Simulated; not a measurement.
# Converging the field response of a CaSnO3 (001), CaO faces film

Which settings does the induced dipole of a CaSnO3 (001), CaO faces film need, and which can be cut?

Calculated with an electronic-structure code; plane-wave DFT, PBE, built-in PAW, in the first sound run; inputs show where later runs differ.

**1. The starting structure**

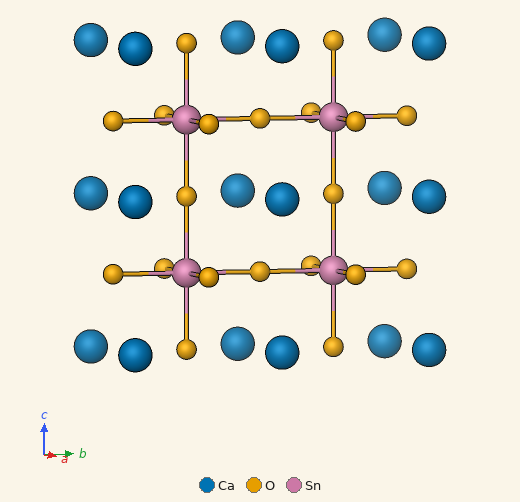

The cell as given, from the side, with the c axis up (calcium blue, oxygen orange, tin pink). 1×2×1 cells are drawn. Some periodic images of atoms are drawn too.

The cell holds 12 atoms: 3 Ca, 7 O and 2 Sn. Its edges and angles: a = 3.950 Å, b = 3.950 Å, c = 25.900 Å, α = 90.0°, β = 90.0°, γ = 90.0°. It derives from CaSnO3 (perovskite CaSnO3). Vacuum lies along c.

As a file:

```cif
data_structure
_symmetry_space_group_name_H-M 'P 1'
_symmetry_Int_Tables_number 1
_cell_length_a 3.9500
_cell_length_b 3.9500
_cell_length_c 25.9000
_cell_angle_alpha 90.000
_cell_angle_beta 90.000
_cell_angle_gamma 90.000
_cell_volume 404.10
loop_
_atom_site_label
_atom_site_type_symbol
_atom_site_fract_x
_atom_site_fract_y
_atom_site_fract_z
_atom_site_occupancy
Ca1 Ca 0.00000 0.00000 0.34749 1
O2 O 0.50000 0.50000 0.34749 1
Sn3 Sn 0.50000 0.50000 0.42375 1
O4 O 0.00000 0.50000 0.42375 1
O5 O 0.50000 0.00000 0.42375 1
Ca6 Ca 0.00000 0.00000 0.50000 1
O7 O 0.50000 0.50000 0.50000 1
Sn8 Sn 0.50000 0.50000 0.57625 1
O9 O 0.00000 0.50000 0.57625 1
O10 O 0.50000 0.00000 0.57625 1
Ca11 Ca 0.00000 0.00000 0.65251 1
O12 O 0.50000 0.50000 0.65251 1
```

**2. Run, setting first choice**

The first choice: the default cutoff of 420 eV, a 8×8×1 mesh, 18 Å of vacuum, 0.1 V/Å and a tight threshold. Each later run changes one input against this one; other functionals and files bring their own cutoffs.

Input file input.yaml:

```yaml
crystal:
  lattice:
    - [3.95, 0.0, 0.0]
    - [0.0, 3.95, 0.0]
    - [0.0, 0.0, 25.9]
  atoms:
    - { symbol: Ca, position: [0.0, 0.0, 0.3474903475] }
    - { symbol: O, position: [0.5, 0.5, 0.3474903475] }
    - { symbol: Sn, position: [0.5, 0.5, 0.4237451737] }
    - { symbol: O, position: [0.0, 0.5, 0.4237451737] }
    - { symbol: O, position: [0.5, 0.0, 0.4237451737] }
    - { symbol: Ca, position: [0.0, 0.0, 0.5] }
    - { symbol: O, position: [0.5, 0.5, 0.5] }
    - { symbol: Sn, position: [0.5, 0.5, 0.5762548263] }
    - { symbol: O, position: [0.0, 0.5, 0.5762548263] }
    - { symbol: O, position: [0.5, 0.0, 0.5762548263] }
    - { symbol: Ca, position: [0.0, 0.0, 0.6525096525] }
    - { symbol: O, position: [0.5, 0.5, 0.6525096525] }
kpoints:
  mp_grid: { grid: [8, 8, 1] }
hamiltonian:
  xc: pbe
scf:
  occupations: { method: fixed }
  convergence: { dr2_threshold: 1.0e-10 }
efield:
  axis: 3
  dipole_correction: true
  ramp_position: 0.97
  ramp_width: 0.06
  amplitude: 0.1
output:
  write_potential: true
  write_density: true
  volumetric_format: npy
```

Launch:

```
dft run input.yaml --threads 4 --pin off --max-ram 6144MiB --backend cpu --events-out ev --progress --plain --runs-dir out
```

Numbers of over 12 decimals in the logs are rounded to 6 here.

The program printed:

```text
Engine: dft, aarch64-unknown-linux-gnu
Pseudopotentials: kind: paw
Pseudopotential: Ca, paw, valence charge 10, recommended cutoff 420 eV (normal), Ca.paw
Pseudopotential: O, paw, valence charge 6, recommended cutoff 420 eV (normal), O.paw
Pseudopotential: Sn, paw, valence charge 14, recommended cutoff 420 eV (normal), Sn.paw
Functional definition: PBE
  parameter kappa = 0.804
  parameter beta = 0.066725
  exchange = pbe_x(kappa = kappa, mu = beta*pi^2/3)
  correlation = pbe_c(beta = beta)
Crystal: 12 atoms, lattice volume = 404.105 Å³
Basis set: ecut = 420 eV, 7959 PW (Γ)
Bands: 62, of which v1, the nominal top of the filled ones, is band 50 counted from 1 (49 counted from 0)
Symmetry: 8 space group operations
k-points: 15 of 64
Non-local potential: Ca, projectors of the file, l = 0: 3, l = 1: 2, l = 2: 2
Non-local potential: O, projectors of the file, l = 0: 2, l = 1: 2, l = 2: 1
Non-local potential: Sn, projectors of the file, l = 0: 2, l = 1: 2, l = 2: 2, l = 3: 2
PAW form: soft (Blöchl's): semilocal exchange-correlation on the pseudo side does not see the compensation charge
PAW one-centre angular grid: Ca, 110 points (default); XC on 64 Gauss nodes
PAW one-centre angular grid: O, 110 points (default); XC on 64 Gauss nodes
PAW one-centre angular grid: Sn, 590 points (default); XC on 64 Gauss nodes
Initial density: superposition of atomic densities (neutral atoms: chi_scale 0, normalization atom, screened)
Initial wavefunctions: pseudopotential atomic-orbital guess
Functional: x = pbe(κ = 0.804, μ = 0.219515), c = pbe(β = 0.066725)
SCF iter   1: F=—  HF=-21490.764980 eV  |F-HF|=—  |Δ(HF+E_count)|=         —  Δρ=9.99e-2  dr2=4.59e1  ethr=3.10e-3  p=0.096 e·Å  D=4.32e-2 V/Å  ΔV_dip=-1.12 eV  dr2_dipole=1.90e-3  V_vac-E_F(+/−)=12.32/11.07 eV  ⟨swp⟩=6.0  Hψ=4066  notcnv=0  defer=143
efield: sawtooth ramp at fractional position 0.9700 (set: `efield.ramp_position`, or a place that a band, a saddle search or an elastic batch's reference lends), width 0.0600; the density the first Hamiltonian is built on has a dipole p = 0.096 e·Å; the dipole correction subtracts the counter field D = 4.32e-2 V/Å, which shifts the + side's vacuum level by -1.12 eV against the − side's; the planar-averaged density in the ramp window peaks in size at 1.1e-6 e/Å³
preconditioner: auto → Resta (q_TF=auto, 2.162 Å⁻¹)  ε∞=1.9  [insulator: Δε(μ)=5.039 eV  Ē_g=18.717 eV  n_scr=68 (ndim 8)  ℏωp=17.9 eV  f_vac=0.538  ε∞_Penn≈1.9  vacuum switching on, ρ_ref=2.5e-2 e/Å³]
SCF iter   2: F=—  HF=-21478.542289 eV  |F-HF|=—  |Δ(HF+E_count)|=    1.22e1  Δρ=5.35e-2  dr2=5.93e0  ethr=3.10e-3  p=0.068 e·Å  D=3.05e-2 V/Å  ΔV_dip=-0.79 eV  dr2_dipole=4.05e-4  V_vac-E_F(+/−)=5.28/3.70 eV  ⟨swp⟩=4.7  Hψ=2629  notcnv=0  defer=136  κ⁻¹=1.0e0(r=1)
SCF iter   3: F=—  HF=-21477.313481 eV  |F-HF|=—  |Δ(HF+E_count)|=    1.23e0  Δρ=1.60e-2  dr2=1.07e0  ethr=3.10e-3  p=0.078 e·Å  D=3.49e-2 V/Å  ΔV_dip=-0.90 eV  dr2_dipole=1.05e-4  V_vac-E_F(+/−)=5.40/3.94 eV  ⟨swp⟩=3.3  Hψ=1632  notcnv=0  defer=129  κ⁻¹=1.5e-2(r=2)
SCF iter   4: F=—  HF=-21477.147814 eV  |F-HF|=—  |Δ(HF+E_count)|=   1.66e-1  Δρ=9.49e-3  dr2=2.39e-1  ethr=1.07e-3  p=0.072 e·Å  D=3.22e-2 V/Å  ΔV_dip=-0.83 eV  dr2_dipole=7.58e-6  V_vac-E_F(+/−)=4.59/3.05 eV  ⟨swp⟩=3.2  Hψ=1336  notcnv=0  defer=141  κ⁻¹=5.9e-3(r=3)
SCF iter   5: F=—  HF=-21477.125022 eV  |F-HF|=—  |Δ(HF+E_count)|=   2.28e-2  Δρ=1.98e-3  dr2=2.56e-2  ethr=2.39e-4  p=0.071 e·Å  D=3.20e-2 V/Å  ΔV_dip=-0.83 eV  dr2_dipole=3.35e-5  V_vac-E_F(+/−)=3.70/2.16 eV  ⟨swp⟩=3.7  Hψ=1401  notcnv=0  defer=147  κ⁻¹=1.1e-4(r=4)
SCF iter   6: F=—  HF=-21477.120095 eV  |F-HF|=—  |Δ(HF+E_count)|=   4.93e-3  Δρ=6.95e-4  dr2=1.10e-3  ethr=2.56e-5  p=0.074 e·Å  D=3.33e-2 V/Å  ΔV_dip=-0.86 eV  dr2_dipole=3.64e-7  V_vac-E_F(+/−)=3.94/2.43 eV  ⟨swp⟩=3.0  Hψ=1280  notcnv=0  defer=150  κ⁻¹=7.7e-5(r=5)
SCF iter   7: F=—  HF=-21477.121031 eV  |F-HF|=—  |Δ(HF+E_count)|=   9.36e-4  Δρ=3.06e-4  dr2=2.29e-4  ethr=1.10e-6  p=0.074 e·Å  D=3.33e-2 V/Å  ΔV_dip=-0.86 eV  dr2_dipole=9.85e-9  V_vac-E_F(+/−)=3.93/2.43 eV  ⟨swp⟩=2.8  Hψ=1254  notcnv=0  defer=150  κ⁻¹=4.0e-6(r=6)
SCF iter   8: F=—  HF=-21477.121231 eV  |F-HF|=—  |Δ(HF+E_count)|=   2.00e-4  Δρ=1.21e-4  dr2=4.39e-5  ethr=2.29e-7  p=0.075 e·Å  D=3.34e-2 V/Å  ΔV_dip=-0.86 eV  dr2_dipole=4.17e-8  V_vac-E_F(+/−)=3.92/2.42 eV  ⟨swp⟩=2.0  Hψ=1255  notcnv=0  defer=150  κ⁻¹=1.2e-6(r=7)
SCF iter   9: F=—  HF=-21477.121270 eV  |F-HF|=—  |Δ(HF+E_count)|=   3.83e-5  Δρ=4.60e-5  dr2=1.51e-5  ethr=4.39e-8  p=0.075 e·Å  D=3.34e-2 V/Å  ΔV_dip=-0.86 eV  dr2_dipole=1.63e-8  V_vac-E_F(+/−)=3.92/2.42 eV  ⟨swp⟩=2.0  Hψ=1177  notcnv=0  defer=147  κ⁻¹=8.2e-8(r=8)
SCF iter  10: F=—  HF=-21477.121262 eV  |F-HF|=—  |Δ(HF+E_count)|=   7.44e-6  Δρ=8.82e-6  dr2=3.56e-7  ethr=1.51e-8  p=0.074 e·Å  D=3.33e-2 V/Å  ΔV_dip=-0.86 eV  dr2_dipole=4.42e-13  V_vac-E_F(+/−)=3.92/2.42 eV  ⟨swp⟩=2.0  Hψ=1122  notcnv=0  defer=144  κ⁻¹=4.5e-8(r=8)
SCF iter  11: F=—  HF=-21477.121502 eV  |F-HF|=—  |Δ(HF+E_count)|=   2.40e-4  Δρ=4.41e-6  dr2=5.07e-8  ethr=3.56e-10  p=0.074 e·Å  D=3.34e-2 V/Å  ΔV_dip=-0.86 eV  dr2_dipole=1.47e-11  V_vac-E_F(+/−)=3.92/2.41 eV  ⟨swp⟩=2.5  Hψ=1580  notcnv=0  defer=139  κ⁻¹=1.5e-7(r=8)
SCF iter  12: F=—  HF=-21477.121502 eV  |F-HF|=—  |Δ(HF+E_count)|=   2.80e-8  Δρ=1.79e-6  dr2=6.66e-9  ethr=5.07e-11  p=0.074 e·Å  D=3.34e-2 V/Å  ΔV_dip=-0.86 eV  dr2_dipole=1.49e-11  V_vac-E_F(+/−)=3.92/2.41 eV  ⟨swp⟩=2.0  Hψ=1261  notcnv=0  defer=139  κ⁻¹=4.6e-8(r=8)
SCF iter  13: F=—  HF=-21477.121502 eV  |F-HF|=—  |Δ(HF+E_count)|=   9.62e-9  Δρ=5.30e-7  dr2=7.34e-10  ethr=6.66e-12  p=0.074 e·Å  D=3.34e-2 V/Å  ΔV_dip=-0.86 eV  dr2_dipole=4.88e-12  V_vac-E_F(+/−)=3.92/2.41 eV  ⟨swp⟩=2.0  Hψ=1551  notcnv=0  defer=139  κ⁻¹=8.2e-8(r=8)
SCF iter  14: F=—  HF=-21477.121502 eV  |F-HF|=—  |Δ(HF+E_count)|=  8.11e-10  Δρ=2.12e-7  dr2=1.11e-10  ethr=1.00e-12  p=0.074 e·Å  D=3.34e-2 V/Å  ΔV_dip=-0.86 eV  dr2_dipole=6.67e-14  V_vac-E_F(+/−)=3.92/2.41 eV  ⟨swp⟩=25.6  Hψ=6052  notcnv=0  κ⁻¹=5.3e-7(r=8)
SCF iter  15: F=-21477.121502 eV  HF=-21477.121502 eV  |F-HF|=1.46e-10  |Δ(HF+E_count)|=  4.37e-11  Δρ=6.33e-8  dr2=1.12e-11  ethr=1.00e-12  p=0.074 e·Å  D=3.34e-2 V/Å  ΔV_dip=-0.86 eV  dr2_dipole=1.03e-14  V_vac-E_F(+/−)=3.92/2.41 eV  ⟨swp⟩=2.1  Hψ=1742  notcnv=0
SCF 1 converged in 15 iterations: F = -21477.121502 eV  dr2 = 1.12e-11
  greatest PAW one-centre occupation: 0.997 electrons in one spin orbital (limit 2), on the Sn atom at site 7 (counted from 0), in its partial waves of l = 2
WARN: The output density's exchange-correlation potential varies sharply where the density is thin. Do not read a vacuum level from v_tot or v_xc, or from such a field of the output density. On a cell that repeats whose density bears no net charge and no dipole along the vacuum's axis use v_es (v_loc + v_h of the components); under efield.dipole_correction with no amplitude use v_es + v_field, which holds any externa [...]
SCF converged after 15 iterations
Stability not checked: this state was not tested for a lower state beside it, because the mixer in use, unlike msr1, does not test its closes by its own steps (another_mixer; see scf.mixing.algorithm and scf.lower_state_search)
Free energy (F): -21477.121502 eV
Harris-Foulkes:  -21477.121502 eV  (|F-HF|=1.46e-10)
Internal energy: -21477.121502 eV  (E = F + TS)
E sigma→0 (E₀):  -21477.121502 eV
Fermi energy:    1.556726 eV
Dipole field:    D = 0.033350 V/Å  (p = 0.074479 e·Å, saw-weighted, corrected)
Work function:   not extracted (applied field tilts the vacuum); planar V_es + V_field profile in the machine report
Levels:          The Fermi level and band energies are counted from a zero that moves with the ramp; work functions are not
--- Per-component energies (eV) ---
  E_band       = -1179.987652
  E_kinetic    = 2447.073869
  E_local      = -109110.800174  (includes V_loc(G=0)·N_el)
  E_nonlocal   = 469.445694
  E_hartree    = 53787.520201
  E_xc         = -1692.275314
  E_vxc        = -1365.647974  (∫ρ·V_xc dr)
  E_paw        = -11981.284714  (= ΣΔE_a)
  E_vpaw       = -1195.111325  (= ΣTr[D̂ρ^β])
  E_aug_tail   = 0.016942  (compensation charges beyond the density's cutoff)
  E_efield     = -0.006206  (sawtooth field / dipole correction)
  E_vefield    = -0.004964  (∫n·V_field dr)
  E_ewald      = 44603.188201
  E_smearing   = -0.000000  (= −TS)
  E_closure    = -0.000000  (closes the sum)
  Σ components = -21477.121502   (vs F -21477.121502, Δ=0.00e0)
--- Band table (eV; the first three rows and the last of 15) ---
  k-point 0: bands = [... 46 lower, 0.7181, 0.7181, 0.8920, 0.8920, 3.2044, 3.6350, 4.4993, 5.3046, ... 8 higher]
  k-point 1: bands = [... 46 lower, 0.6692, 0.7297, 0.8422, 0.9299, 3.4022, 3.8243, 4.6732, 5.5495, ... 8 higher]
  k-point 2: bands = [... 46 lower, 0.5572, 0.7289, 0.9397, 1.1207, 3.8543, 4.2796, 5.1423, 5.8045, ... 8 higher]
  k-point 14: bands = [... 46 lower, 1.3836, 1.3836, 1.4516, 1.5567, 5.7226, 5.7226, 5.9623, 5.9623, ... 8 higher]
```

The job ended after 15 s (4 threads of Arm Neoverse V2, shared host; peak memory 1 GiB; 58 s of CPU time).

Numbers from this step:

```
gap on the k-mesh                       : 1.648 eV
dipole along the normal                 : 0.07448 e·Å
equivalent conductor thickness p/(ε₀AE) : 8.638 Å
```

Running mean over 3.95 Å of the planar mean, with the applied field; the ramp of the sawtooth is left out. The electron's electrostatic potential energy less the highest filled level by z:

```
z (Å)  electron's electrostatic potential energy less the highest filled level (eV)
    4                                                                          2.74
    5                                                                          2.82
    6                                                                          2.79
    7                                                                          1.21
    8                                                                        -0.580
    9                                                                         -2.11
   10                                                                         -3.54
   11                                                                         -3.55
   12                                                                         -3.51
   13                                                                         -3.49
   14                                                                         -3.46
   15                                                                         -3.46
   16                                                                         -3.36
   17                                                                         -1.70
   18                                                                        -0.243
   19                                                                          1.90
   20                                                                          3.37
   21                                                                          3.56
   22                                                                          3.67
```

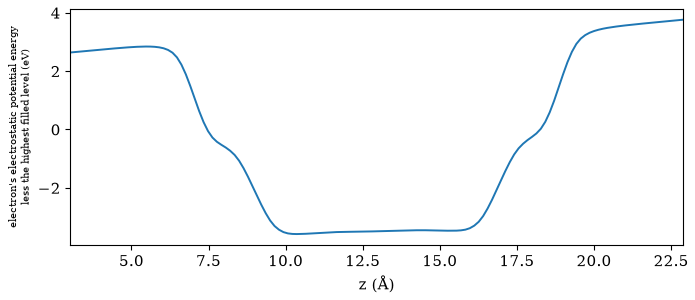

Electron's electrostatic potential energy less the highest filled level, plotted against z.

The dipole corresponds to a conductor 8.638 Å thick.

**3. Single point, box 25.9 Å**

input.yaml, as its differences from that of step 2:

```diff
@@ -31,2 +31,4 @@
   amplitude: 0.1
+basis:
+  ecutwfc: "250 eV"
 output:
```

The program printed:

```text
Warning: basis.ecutwfc = 250 eV is below the records' recommended 420 eV, and the density's cutoff is lower with it unless basis.ecutrho_ratio is high enough to keep the records' density cutoff: compare with a run at a higher cutoff
[...]
k-point 0: bands = [... 46 lower, 0.7481, 0.7481, 0.9216, 0.9216, 3.1258, 3.5635, 4.2392, 5.1591, ... 8 higher]
  k-point 1: bands = [... 46 lower, 0.6918, 0.7260, 0.8653, 0.9368, 3.3337, 3.7598, 4.4107, 5.4159, ... 8 higher]
  k-point 2: bands = [... 46 lower, 0.5891, 0.7554, 0.9166, 1.0763, 3.7967, 4.2280, 4.8812, 5.8551, ... 8 higher]
  k-point 14: bands = [... 46 lower, 1.3082, 1.3082, 1.3871, 1.4826, 5.7479, 5.7479, 5.9866, 5.9866, ... 8 higher]
[key lines of the parts left out:]
SCF converged after 14 iterations
Free energy (F): -21462.907251 eV
Fermi energy:    1.482637 eV
Dipole field:    D = 0.033451 V/Å  (p = 0.074703 e·Å, saw-weighted, corrected)
```

Elapsed: 6.4 s, on 4 threads; peak memory 0.62 GiB.

The dipole corresponds to a conductor 8.664 Å thick, +0.30 % from the first choice, at 0.43 times its CPU time.

**4. Run, box 25.9 Å**

input.yaml, as its differences from that of step 3:

```diff
@@ -32,3 +32,3 @@
 basis:
-  ecutwfc: "250 eV"
+  ecutwfc: "330 eV"
 output:
```

The program printed:

```text
[...]
Crystal: 12 atoms, lattice volume = 404.105 Å³
Basis set: ecut = 330 eV, 5465 PW (Γ)
Bands: 62, of which v1, the nominal top of the filled ones, is band 50 counted from 1 (49 counted from 0)
Symmetry: 8 space group operations
k-points: 15 of 64
[...]
k-point 0: bands = [... 46 lower, 0.7270, 0.7270, 0.8996, 0.8996, 3.1933, 3.6259, 4.4316, 5.2755, ... 8 higher]
  k-point 1: bands = [... 46 lower, 0.6732, 0.7314, 0.8455, 0.9356, 3.3920, 3.8156, 4.6039, 5.5296, ... 8 higher]
  k-point 2: bands = [... 46 lower, 0.5587, 0.7299, 0.9429, 1.1233, 3.8448, 4.2717, 5.0718, 5.8034, ... 8 higher]
  k-point 14: bands = [... 46 lower, 1.3832, 1.3832, 1.4491, 1.5560, 5.7204, 5.7204, 5.9602, 5.9602, ... 8 higher]
[key lines of the parts left out:]
SCF converged after 14 iterations
Free energy (F): -21475.817184 eV
Fermi energy:    1.555976 eV
Dipole field:    D = 0.033386 V/Å  (p = 0.074558 e·Å, saw-weighted, corrected)
```

Wall time 9.1 s (4 threads); peak memory 0.79 GiB; 36 s of CPU time.

The dipole corresponds to a conductor 8.647 Å thick, +0.11 % from the first choice, at 0.61 times its CPU time.

**5. Run, box 25.9 Å (run 2)**

input.yaml, as its differences from that of step 4:

```diff
@@ -32,3 +32,3 @@
 basis:
-  ecutwfc: "330 eV"
+  ecutwfc: "600 eV"
 output:
```

The program printed:

```text
[...]
Crystal: 12 atoms, lattice volume = 404.105 Å³
Basis set: ecut = 600 eV, 13439 PW (Γ)
Bands: 62, of which v1, the nominal top of the filled ones, is band 50 counted from 1 (49 counted from 0)
Symmetry: 8 space group operations
k-points: 15 of 64
[...]
k-point 0: bands = [... 46 lower, 0.7179, 0.7179, 0.8919, 0.8919, 3.2045, 3.6352, 4.5143, 5.3098, ... 8 higher]
  k-point 1: bands = [... 46 lower, 0.6690, 0.7295, 0.8420, 0.9296, 3.4023, 3.8244, 4.6891, 5.5526, ... 8 higher]
  k-point 2: bands = [... 46 lower, 0.5569, 0.7286, 0.9396, 1.1206, 3.8544, 4.2798, 5.1591, 5.8046, ... 8 higher]
  k-point 14: bands = [... 46 lower, 1.3838, 1.3838, 1.4517, 1.5568, 5.7226, 5.7226, 5.9622, 5.9622, ... 8 higher]
[key lines of the parts left out:]
SCF converged after 15 iterations
Free energy (F): -21477.178117 eV
Fermi energy:    1.556834 eV
Dipole field:    D = 0.033351 V/Å  (p = 0.074480 e·Å, saw-weighted, corrected)
```

It took 23 s on 4 threads; peak memory 1.6 GiB; 92 s of CPU time.

The dipole corresponds to a conductor 8.638 Å thick, +0.00 % from the first choice, at 1.6 times its CPU time.

**6. Run, box 25.9 Å (run 3)**

input.yaml, as its differences from that of step 5:

```diff
@@ -19,3 +19,3 @@
 kpoints:
-  mp_grid: { grid: [8, 8, 1] }
+  mp_grid: { grid: [1, 1, 1] }
 hamiltonian:
@@ -31,4 +31,2 @@
   amplitude: 0.1
-basis:
-  ecutwfc: "600 eV"
 output:
```

The program printed:

```text
[...]
Crystal: 12 atoms, lattice volume = 404.105 Å³
Basis set: ecut = 420 eV, 7959 PW (Γ)
Bands: 62, of which v1, the nominal top of the filled ones, is band 50 counted from 1 (49 counted from 0)
Symmetry: 8 space group operations
k-points: 1
[...]
Internal energy: -21474.494682 eV  (E = F + TS)
E sigma→0 (E₀):  -21474.494682 eV
Fermi energy:    1.325436 eV
Dipole field:    D = 0.039312 V/Å  (p = 0.087793 e·Å, saw-weighted, corrected)
Work function:   not extracted (applied field tilts the vacuum); planar V_es + V_field profile in the machine report
[...]
--- Band table (eV) ---
  k-point 0: bands = [... 46 lower, 1.2123, 1.2123, 1.3254, 1.3254, 3.1213, 3.4571, 4.5831, 5.1645, ... 8 higher]
[key lines of the parts left out:]
SCF converged after 15 iterations
Free energy (F): -21474.494682 eV
```

Elapsed: 1.1 s, on 4 threads; peak memory 0.4 GiB; 3.6 s of CPU time.

The dipole corresponds to a conductor 10.182 Å thick, +17.88 % from the first choice, at 0.062 times its CPU time.

**7. Single point, box 25.9 Å (run 2)**

input.yaml, as its differences from that of step 6:

```diff
@@ -19,3 +19,3 @@
 kpoints:
-  mp_grid: { grid: [1, 1, 1] }
+  mp_grid: { grid: [2, 2, 1] }
 hamiltonian:
```

The program printed:

```text
[...]
Crystal: 12 atoms, lattice volume = 404.105 Å³
Basis set: ecut = 420 eV, 7959 PW (Γ)
Bands: 62, of which v1, the nominal top of the filled ones, is band 50 counted from 1 (49 counted from 0)
Symmetry: 8 space group operations
k-points: 3 of 4
[...]
Work function:   not extracted (applied field tilts the vacuum); planar V_es + V_field profile in the machine report
[...]
--- Band table (eV) ---
  k-point 0: bands = [... 46 lower, 0.8049, 0.8049, 0.9701, 0.9701, 3.2165, 3.6416, 4.4906, 5.3349, ... 8 higher]
  k-point 1: bands = [... 46 lower, 0.7870, 0.9072, 1.2251, 1.4293, 4.9394, 5.2778, 5.4375, 5.7475, ... 8 higher]
  k-point 2: bands = [... 46 lower, 1.4449, 1.4449, 1.5117, 1.6118, 5.7384, 5.7384, 5.9706, 5.9706, ... 8 higher]
[key lines of the parts left out:]
SCF converged after 14 iterations
Free energy (F): -21476.954030 eV
Fermi energy:    1.611847 eV
Dipole field:    D = 0.033690 V/Å  (p = 0.075236 e·Å, saw-weighted, corrected)
```

Wall time 1.9 s (4 threads); peak memory 0.66 GiB; 7 s of CPU time.

The dipole corresponds to a conductor 8.726 Å thick, +1.02 % from the first choice, at 0.12 times its CPU time.

(Continued in part 2 of 3.)

[Logs are printed without paths, hosts, clocks, repeated set-up lines and the standing remarks that a program may print on its own settings, such as how far it seeks lower states.]

[Hosts, paths, dates, database ids (printed as entryN), source tags and the programs' standing remarks are cut or masked in the printed files.]

[Maps of the electrostatic potential energy from the program leave out the sawtooth potential of an applied field or a dipole correction, so their vacuum need not be flat; planar profiles and work functions include it.]
